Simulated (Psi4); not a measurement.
# Run report: SiH4S, excited-state calculation

The run: excited-state calculation of SiH4S. Method and program: TDA (SVWN-RPA)/6-31G, RKS (Psi4 1.11).

The geometry was optimised with SVWN-RPA/6-31G.

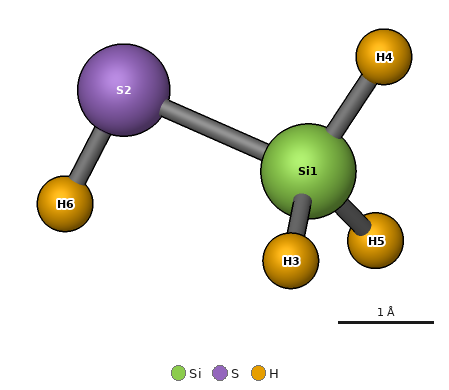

The structure as given in the input (ball-and-stick view, seen at a tilt; atoms are numbered from 1 in the order of the input).

The input (job.in)
```python
memory 1600 MB

molecule {
  0 1
  Si    -0.219195    -0.238301    -0.448118
  S      0.903392     0.037790     1.458655
  H     -1.708495    -0.085226    -0.241710
  H      0.109203    -1.649241    -0.855548
  H      0.241079     0.735029    -1.508612
  H      0.516404     1.350036     1.713850
}

set basis 6-31G
set save_jk true

from psi4.driver.procrouting.response.scf_response import tdscf_excitations
result, w = energy("svwn", return_wfn=True)
states = tdscf_excitations(w, states=6, tda=True)
print_variables()
```

Run as:
```bash
psi4 job.in job.out -n 1
```

Output
```
Psi4 1.11 release

   => Loading Basis Set <=

    Name: 6-31G
    Role: ORBITAL
    Keyword: BASIS

         ---------------------------------------------------------
                                   SCF
                              RKS Reference
                        1 Threads,   1525 MiB Core
         ---------------------------------------------------------

  ==> Geometry <==

    Molecular point group: c1
    Full point group: C1

    Geometry (in Angstrom), charge = 0, multiplicity = 1:

       Center              X                  Y                   Z               Mass
    ------------   -----------------  -----------------  -----------------  -----------------
         SI          -0.561527178314    -0.158505129516    -0.967031761747    27.976926534650
         S            0.561059821686     0.117585870484     0.939741238253    31.972071174400
         H           -2.050827178314    -0.005430129516    -0.760623761747     1.007825032230
         H           -0.233129178314    -1.569445129516    -1.374461761747     1.007825032230
         H           -0.101253178314     0.814824870484    -2.027525761747     1.007825032230
         H            0.174071821686     1.429831870484     1.194936238253     1.007825032230

  Running in c1 symmetry.

  Rotational constants: A =      2.10904  B =      0.19351  C =      0.18945 [cm^-1]
  Rotational constants: A =  63227.33279  B =   5801.34634  C =   5679.63649 [MHz]
  Nuclear repulsion =   86.007904544851840

  Charge       = 0
  Multiplicity = 1
  Electrons    = 34
  Nalpha       = 17
  Nbeta        = 17

  ==> Algorithm <==

  SCF Algorithm Type is DF.
  DIIS enabled.
  MOM disabled.
  Fractional occupation disabled.
  Guess Type is SAD.
  Energy threshold   = 1.00e-06
  Density threshold  = 1.00e-06
  Integral threshold = 1.00e-12

  ==> Primary Basis <==

  Basis Set: 6-31G
    Blend: 6-31G
    Number of shells: 22
    Number of basis functions: 34
    Number of Cartesian functions: 34
    Spherical Harmonics?: false
    Max angular momentum: 1

  ==> DFT Potential <==

   => LibXC <=

    Version 7.1.2

   => Composite Functional: SVWN <=

    Slater exchange
    Vosko, Wilk & Nusair (VWN5_RPA)

    Deriv               =              1
    GGA                 =          FALSE
    Meta                =          FALSE

    Exchange Hybrid     =          FALSE
    MP2 Hybrid          =          FALSE

   => Exchange Functionals <=

    1.0000         XC_LDA_X

   => Correlation Functionals <=

    1.0000   XC_LDA_C_VWN_RPA

   => LibXC Density Thresholds  <==

    XC_LDA_C_VWN_RPA:  1.00E-15
    XC_LDA_X:  1.00E-15

   => Molecular Quadrature <=

    Radial Scheme          =       TREUTLER
    Pruning Scheme         =           NONE
    Nuclear Scheme         =       TREUTLER

    Blocking Scheme        =         OCTREE
    BS radius alpha        =              1
    Pruning alpha          =              1
    Radial Points          =             75
    Spherical Points       =            302
    Total Points           =         130251
    Total Blocks           =           1040
    Max Points             =            256
    Max Functions          =             34
    Weights Tolerance      =       1.00E-15

   => Loading Basis Set <=

    Name: (6-31G AUX)
    Role: JKFIT
    Keyword: DF_BASIS_SCF

  ==> Integral Setup <==

  DFHelper Memory: AOs need 0.004 GiB; user supplied 1.091 GiB.
  SCF_SUBTYPE=INCORE selected. In-core MEM_DF algorithm will be used.
  Using in-core AOs.

  ==> MemDFJK: Density-Fitted J/K Matrices <==

    J tasked:                   Yes
    K tasked:                    No
    wK tasked:                   No
    Memory [MiB]:              1116
    Algorithm:                 Core
    Schwarz Cutoff:           1E-12
    Mask sparsity (%):       0.8651
    Fitting Condition:        1E-10

   => Auxiliary Basis Set <=

  Basis Set: (6-31G AUX)
    Blend: CC-PVDZ-JKFIT
    Number of shells: 108
    Number of basis functions: 360
    Number of Cartesian functions: 360
    Spherical Harmonics?: false
    Max angular momentum: 3

  Cached 100.0% of DFT collocation blocks in 0.027 [GiB].

  Minimum eigenvalue in the overlap matrix is 1.5365507155E-02.
  Reciprocal condition number of the overlap matrix is 4.0029082242E-03.
    Using symmetric orthogonalization.

  ==> Pre-Iterations <==

  SCF Guess: Superposition of Atomic Densities via on-the-fly atomic UHF (no occupation information).

   -------------------------
    Irrep   Nso     Nmo
   -------------------------
     A         34      34
   -------------------------
    Total      34      34
   -------------------------

  ==> Iterations <==

                           Total Energy        Delta E     RMS |[F,P]|

   @DF-RKS iter SAD:  -687.83721400413015   -6.87837e+02   0.00000e+00
   @DF-RKS iter   1:  -688.02329739708091   -1.86083e-01   9.46807e-03 ADIIS/DIIS
   @DF-RKS iter   2:  -687.96704353297196    5.62539e-02   1.26921e-02 ADIIS/DIIS
   @DF-RKS iter   3:  -688.10412016889404   -1.37077e-01   1.76988e-03 ADIIS/DIIS
   @DF-RKS iter   4:  -688.10721756711018   -3.09740e-03   5.93643e-04 ADIIS/DIIS
   @DF-RKS iter   5:  -688.10757261647700   -3.55049e-04   6.92408e-05 DIIS
   @DF-RKS iter   6:  -688.10757788732394   -5.27085e-06   1.09680e-05 DIIS
   @DF-RKS iter   7:  -688.10757803130116   -1.43977e-07   1.51909e-06 DIIS
   @DF-RKS iter   8:  -688.10757803418790   -2.88674e-09   3.02290e-07 DIIS
  Energy and wave function converged.

  ==> Post-Iterations <==

   Electrons on quadrature grid:
      Ntotal   =   34.0000070544 ; deviation = 7.054e-06

    Orbital Energies [Eh]
    ---------------------

    Doubly Occupied:

       1A    -87.720850     2A    -65.156440     3A     -7.660381
       4A     -5.717508     5A     -5.713445     6A     -5.704386
       7A     -5.077989     8A     -3.519948     9A     -3.517110
      10A     -3.516954    11A     -0.696818    12A     -0.523405
      13A     -0.398599    14A     -0.353505    15A     -0.346037
      16A     -0.309115    17A     -0.241585

    Virtual:

      18A     -0.065868    19A     -0.024822    20A      0.011106
      21A      0.022502    22A      0.030559    23A      0.149162
      24A      0.160995    25A      0.163636    26A      0.209659
      27A      0.300285    28A      0.327027    29A      0.341650
      30A      0.490041    31A      0.776411    32A      0.905565
      33A      0.908935    34A      0.922589

    Final Occupation by Irrep:
              A
    DOCC [    17 ]
    NA   [    17 ]
    NB   [    17 ]

  @DF-RKS Final Energy:  -688.10757803418790

   => Energetics <=

    Nuclear Repulsion Energy =             86.0079045448518400
    One-Electron Energy =               -1124.3914004373636999
    Two-Electron Energy =                 396.3663482742943529
    DFT Exchange-Correlation Energy =     -46.0904304159704381
    Empirical Dispersion Energy =           0.0000000000000000
    VV10 Nonlocal Energy =                  0.0000000000000000
    Total Energy =                       -688.1075780341878954

Computation Completed

Properties will be evaluated at   0.000000,   0.000000,   0.000000 [a0]

Properties computed using the SCF density matrix

 Multipole Moments:

 ------------------------------------------------------------------------------------
     Multipole            Electronic (a.u.)      Nuclear  (a.u.)        Total (a.u.)
 ------------------------------------------------------------------------------------

 L = 1.  Multiply by 2.5417464519 to convert [e a0] to [Debye]
 Dipole X            :          1.5822717           -2.0703104           -0.4880386
 Dipole Y            :         -0.2245601            0.6275470            0.4029869
 Dipole Z            :          2.2882223           -2.7783885           -0.4901662
 Magnitude           :                                                    0.8005268

 ------------------------------------------------------------------------------------

	total time  =          1 seconds =       0.02 minutes

******************************************************************************************
**********                               WARNING                                **********
**********       The names of excited state variables changed between 1.5       **********
**********     and 1.6. For a quick solution, remove the symmetry specifier     **********
**********   from the variable name. For full details, see 'Notes on Psivars'   **********
**********                        in the documentation.                         **********
******************************************************************************************

         ---------------------------------------------------------
                         TDSCF excitation energies
         ---------------------------------------------------------

  ==> Options <==

     Residual threshold  : 1.0000e-04
     Initial guess       : denominators
     Reference           : RHF
     Solver type         : TDA (Davidson)

  ==> Requested Excitations <==

      6 singlet states with A symmetry

  ==> Seeking the lowest 6 singlet states with A symmetry

                         Generalized Davidson Solver

  ==> Options <==

    Max number of iterations        = 60
    Eigenvector tolerance           = 1.0000e-04
    Max number of expansion vectors = 1200

  => Iterations <=
                           Max[D[value]]     Max[|R|]   # vectors
  DavidsonSolver iter   1:   2.83787e-01  2.92764e-02     24
  DavidsonSolver iter   2:   1.73480e-03  4.34639e-03     30
  DavidsonSolver iter   3:   2.70841e-05  2.36676e-04     36
  DavidsonSolver iter   4:   1.08663e-07  1.02148e-05     38      Converged

******************************************************************************************
**********                               WARNING                                **********
**********  Length-gauge rotatory strengths are **NOT** gauge-origin invariant  **********
******************************************************************************************

                                    Excitation Energy         Total Energy        Oscillator Strength             Rotatory Strength
     #   Sym: GS->ES (Trans)        au              eV              au          au (length)    au (velocity)    au (length)    au (velocity)
    ---- -------------------- --------------- --------------- --------------- --------------- --------------- --------------- ---------------
     1        A->A (1 A)       0.18609         5.06388        -687.92148       0.0070          0.0086          0.0000         -0.0000
     2        A->A (1 A)       0.22885         6.22731        -687.87873       0.0039          0.0023          0.0000         -0.0000
     3        A->A (1 A)       0.25381         6.90648        -687.85377       0.0002          0.0001          0.0000          0.0002
     4        A->A (1 A)       0.26205         7.13062        -687.84553       0.0475          0.0567         -0.0002         -0.0003
     5        A->A (1 A)       0.27722         7.54364        -687.83035       0.0031          0.0013         -0.0001         -0.0002
     6        A->A (1 A)       0.28202         7.67429        -687.82555       0.0631          0.0318         -0.0001         -0.0000

Contributing excitations
Only contributions with abs(coeff) > 1.00e-01 will be printed:

Excited State    1 (1 A):   0.18609 au   244.84 nm f = 0.0070
  Sums of squares: Xssq =  1.000000e+00
     17a  ->  18a     0.996942 (99.389%)

Excited State    2 (1 A):   0.22885 au   199.10 nm f = 0.0039
  Sums of squares: Xssq =  1.000000e+00
     17a  ->  19a     0.996119 (99.225%)

Excited State    3 (1 A):   0.25381 au   179.52 nm f = 0.0002
  Sums of squares: Xssq =  1.000000e+00
     17a  ->  20a     0.996380 (99.277%)

Excited State    4 (1 A):   0.26205 au   173.88 nm f = 0.0475
  Sums of squares: Xssq =  1.000000e+00
     15a  ->  18a     0.161585 ( 2.611%)
     16a  ->  18a    -0.737320 (54.364%)
     17a  ->  21a    -0.647687 (41.950%)

Excited State    5 (1 A):   0.27722 au   164.36 nm f = 0.0031
  Sums of squares: Xssq =  1.000000e+00
     17a  ->  22a    -0.987377 (97.491%)

Excited State    6 (1 A):   0.28202 au   161.56 nm f = 0.0631
  Sums of squares: Xssq =  1.000000e+00
     15a  ->  18a    -0.613048 (37.583%)
     16a  ->  18a     0.377689 (14.265%)
     16a  ->  19a    -0.275238 ( 7.576%)
     17a  ->  21a    -0.612400 (37.503%)

******************************************************************************************
**********                               WARNING                                **********
**********       The names of excited state variables changed between 1.5       **********
**********     and 1.6. For a quick solution, remove the symmetry specifier     **********
**********   from the variable name. For full details, see 'Notes on Psivars'   **********
**********                        in the documentation.                         **********
******************************************************************************************

  Variable Map:
  ----------------------------------------------------------------------------
  "CURRENT ENERGY"              =>    -688.107578034188
  "CURRENT REFERENCE ENERGY"    =>    -688.107578034188
  "DD SOLVATION ENERGY"         =>       0.000000000000
  "DFT FUNCTIONAL TOTAL ENERGY" =>    -688.107578034188
  "DFT TOTAL ENERGY"            =>    -688.107578034188
  "DFT VV10 ENERGY"             =>       0.000000000000
  "DFT XC ENERGY"               =>     -46.090430415970
  "GRID ELECTRONS ALPHA"        =>      17.000003527213
  "GRID ELECTRONS BETA"         =>      17.000003527213
  "GRID ELECTRONS TOTAL"        =>      34.000007054426
  "NUCLEAR REPULSION ENERGY"    =>      86.007904544852
  "ONE-ELECTRON ENERGY"         =>   -1124.391400437364
  "PCM POLARIZATION ENERGY"     =>       0.000000000000
  "PE ENERGY"                   =>       0.000000000000
  "SCF ITERATION ENERGY"        =>    -688.107578034188
  "SCF ITERATIONS"              =>       8.000000000000
  "SCF TOTAL ENERGY"            =>    -688.107578034188
  "TWO-ELECTRON ENERGY"         =>     396.366348274294
  "XC GRID RADIAL POINTS"       =>      75.000000000000
  "XC GRID SPHERICAL POINTS"    =>     302.000000000000
  "XC GRID TOTAL POINTS"        =>  130251.000000000000

  Array Variable Map:
  ----------------------------------------------------------------------------
  "CURRENT DIPOLE"              =>      -0.488038641608 ... -0.490166220825 1 by 3
  "SCF DIPOLE"                  =>      -0.488038641608 ... -0.490166220825 1 by 3
  "SCF TOTAL ENERGIES"          =>    -687.837214004130 ... -688.107578034188 1 by 9

    Psi4 run time: 0:00:02.35
```

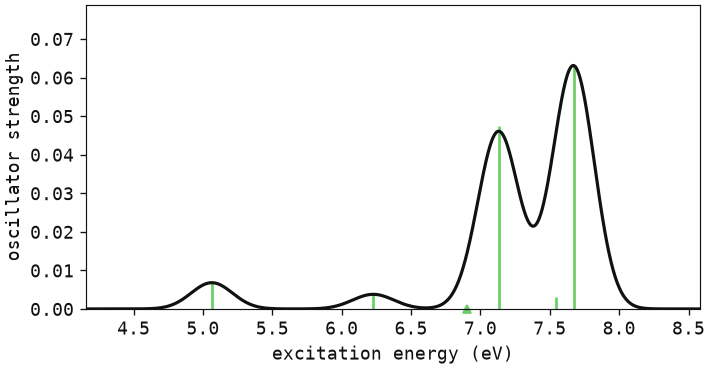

Computed excitations as sticks (degenerate states added up, dark ones marked on the axis), with a Gaussian envelope of 0.35 eV full width at half maximum, scaled to the tallest. Of the 6 states the lowest lies at 5.06 eV (f = 0.007); the strongest line is at 7.67 eV, or 162 nm (f = 0.063).

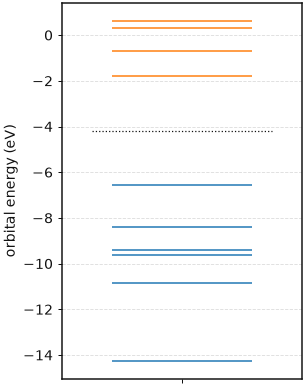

Orbital energies near the frontier; the dotted line parts filled from empty levels, and levels within 0.02 eV of each other stand side by side. Highest filled −6.57 eV, lowest empty −1.79 eV, 4.78 eV apart.

Key numbers

| quantity | value |
| --- | --- |
| outcome | converged |
| total energy | −688.107578 hartree |
| basis functions | 34 |
| HOMO | −6.57 eV |
| LUMO | −1.79 eV |
| dipole moment | 2.03 D |
| lowest excitation | 5.06 eV |
| hardware | 1 thread of Intel Xeon (Granite Rapids), 64 GiB of memory available, shared host |
| wall time | 3.3 s |
| peak memory | 0.23 GiB |
